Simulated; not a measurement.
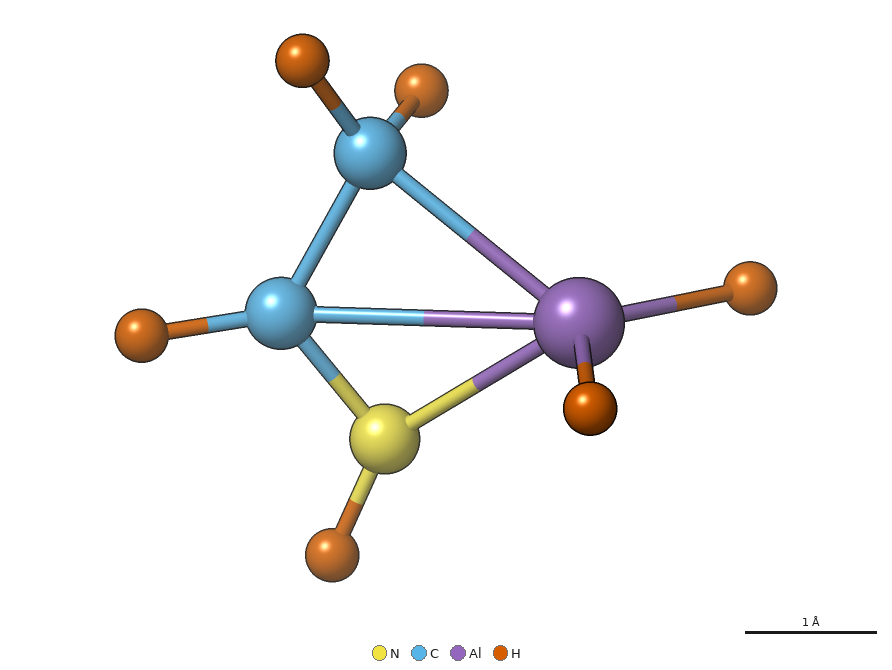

Rendered structure (ball-and-stick style).

What does the picture show?

Formula C2H6AlN. The point group is C1.

More results for the same structure follow; atom numbers are the same in all pictures, views and colours differ. The computed structure is the end point of a PBE0-D4/def2-TZVP optimisation.

**Shape**

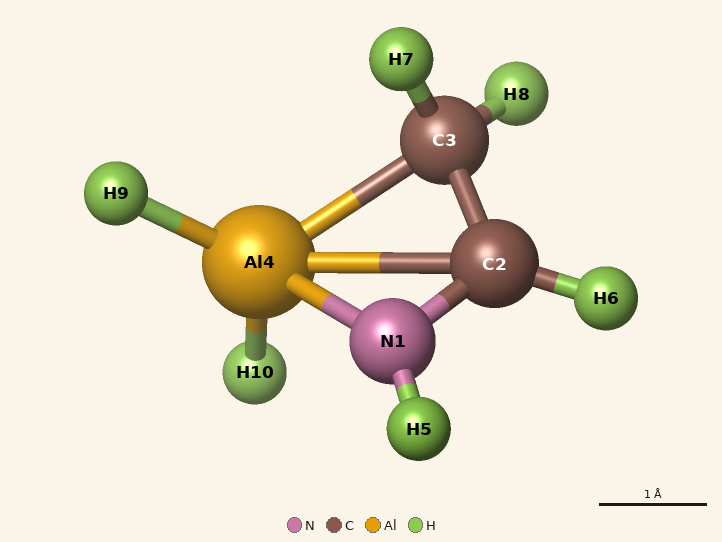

Atoms carry their numbers in the input.

What are the angles N1–C2–C3, N1–Al4–H9, C2–N1–H5, C2–C3–Al4, C2–Al4–C3, C2–Al4–H9, C2–Al4–H10, C3–C2–Al4, C3–C2–H6, C3–Al4–H10, Al4–C2–H6, Al4–C3–H8?

| angle | degrees |
| --- | --- |
| N1–C2–C3 | 113.7 |
| N1–Al4–H9 | 116.3 |
| C2–N1–H5 | 118.6 |
| C2–C3–Al4 | 82.0 |
| C2–Al4–C3 | 37.1 |
| C2–Al4–H9 | 131.4 |
| C2–Al4–H10 | 106.9 |
| C3–C2–Al4 | 60.9 |
| C3–C2–H6 | 124.5 |
| C3–Al4–H10 | 114.9 |
| Al4–C2–H6 | 154.9 |
| Al4–C3–H8 | 134.4 |

**Levels of theory compared**

Program: an electronic-structure code.

At this fixed geometry, give HOMO–LUMO gap (eV) at these levels: B3LYP-D4/def2-TZVPP; B97M-V/def2-TZVPP; PBE-D4/def2-TZVPP; PBE0-D4/def2-QZVPP; PBE0-D4/def2-SVP; r2SCANh-D4/def2-TZVPP; ωB97M-V/def2-QZVPP; ωB97M-V/def2-SVP; ωB97M-V/def2-TZVPP; ωB97X-V/def2-TZVPP.

```json
{"level": "B3LYP-D4/def2-TZVPP", "HOMO–LUMO gap (eV)": "5.44"}
{"level": "B97M-V/def2-TZVPP", "HOMO–LUMO gap (eV)": "4.26"}
{"level": "PBE-D4/def2-TZVPP", "HOMO–LUMO gap (eV)": "3.73"}
{"level": "PBE0-D4/def2-QZVPP", "HOMO–LUMO gap (eV)": "5.86"}
{"level": "PBE0-D4/def2-SVP", "HOMO–LUMO gap (eV)": "5.96"}
{"level": "r2SCANh-D4/def2-TZVPP", "HOMO–LUMO gap (eV)": "4.95"}
{"level": "ωB97M-V/def2-QZVPP", "HOMO–LUMO gap (eV)": "10.14"}
{"level": "ωB97M-V/def2-SVP", "HOMO–LUMO gap (eV)": "10.36"}
{"level": "ωB97M-V/def2-TZVPP", "HOMO–LUMO gap (eV)": "10.22"}
{"level": "ωB97X-V/def2-TZVPP", "HOMO–LUMO gap (eV)": "10.46"}
```

**Vibrations**

Harmonic vibrations computed with RKS PBE0-D4/def2-TZVP at a stationary point of the same level.

> List the wavenumbers.

24 modes: 75, 348, 407, 460, 484, 570, 601, 666, 773, 811, 845, 1011, 1088, 1126, 1218, 1391, 1461, 1606, 1893, 1896, 3072, 3096, 3206, 3609 cm⁻¹.

**Charges**

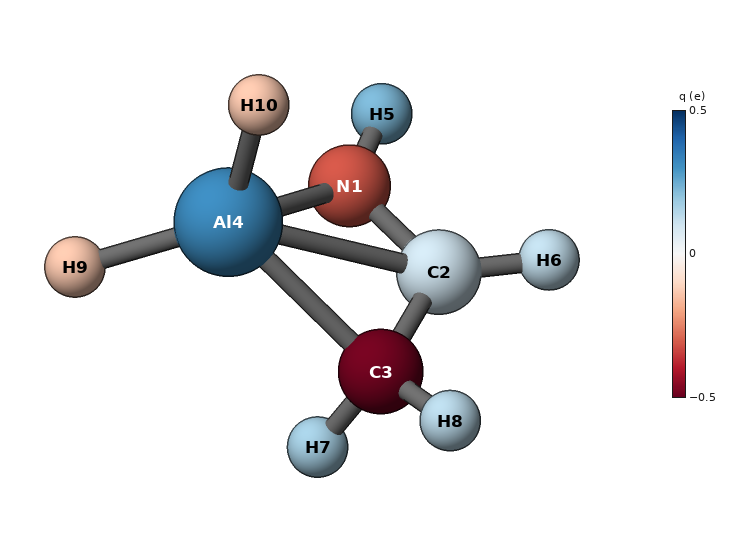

Atoms are coloured by their Mulliken charges. Properties computed with RKS PBE0-D4/def2-TZVP.

Give the Mulliken charges atom by atom.

```csv
atom,value (e)
N1,−0.31
C2,0.10
C3,−0.48
Al4,0.31
H5,0.22
H6,0.12
H7,0.17
H8,0.13
H9,−0.13
H10,−0.13
```

**Dipole moment**

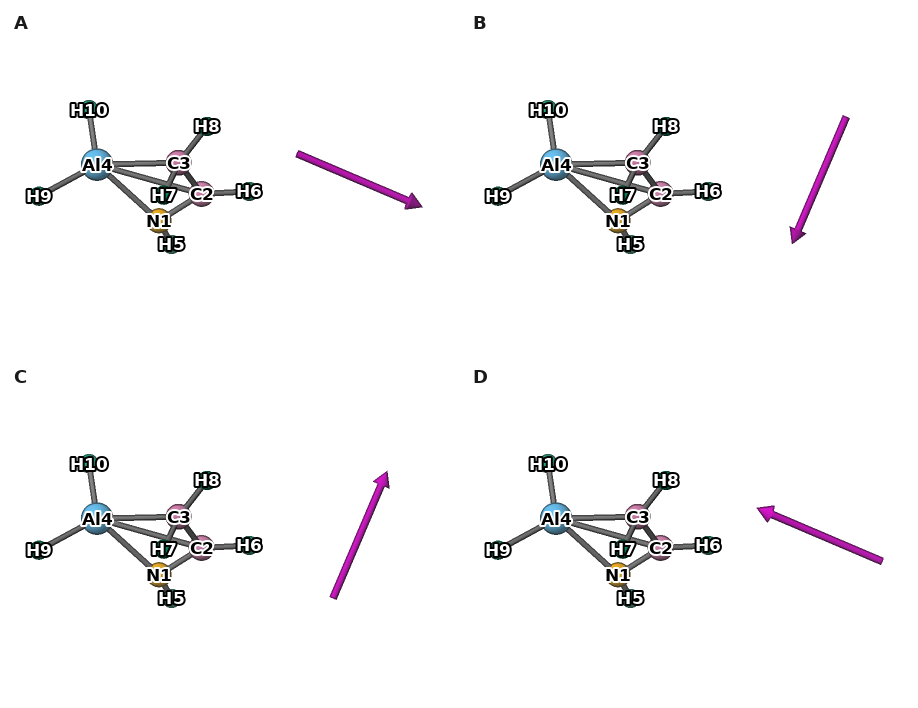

The same molecule four times, each with an arrow. Level of theory: RKS ωB97M-V/def2-TZVPP.

> Which arrow points along the dipole moment, from the negative to the positive end?

A. The dipole moment is 3.82 D; it points from the side of H9 to the side of H6 (the outermost atoms at the two ends).

Mulliken values depend strongly on the basis set and can even reverse the polarity of a bond.

Run times: 12 timed runs behind this (inputs of 10 atoms) took 0.7 to 83 s of wall time each (median 5.1 s), on 2 threads of Intel Xeon 6975P-C. Among them: PBE0-D4/def2-SVP single point, 0.7 s; wB97M-V/def2-SVP single point, 2.4 s; r2SCANh-D4/def2-TZVPP single point, 3 s; B97M-V/def2-TZVPP single point, 6 s; wB97M-V/def2-QZVPP single point, 12 s; PBE0-D4/def2-TZVP vibrational analysis, 83 s. Launch command: `dft run in.yaml --threads 2 --pin off --events-out ev --progress --plain --max-ram 4352MiB`. This isn't a like-for-like benchmark. The hosts were shared, so the times are rough. The program was a development build.
